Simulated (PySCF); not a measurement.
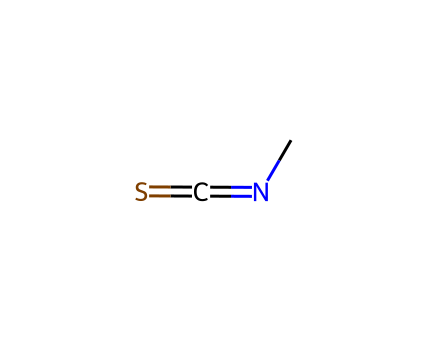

Source: calculation with PySCF.

Give its SMILES.

CN=C=S

What is the molecular formula?

C2H3NS.

Timing: the PBE0-D3(BJ)/def2-SVP geometry optimisation behind this (7 atoms in its input) took 18 s of wall time on one thread of Arm Neoverse V1, with a peak memory of 0.31 GiB. The host was shared with other jobs, which can slow a run.
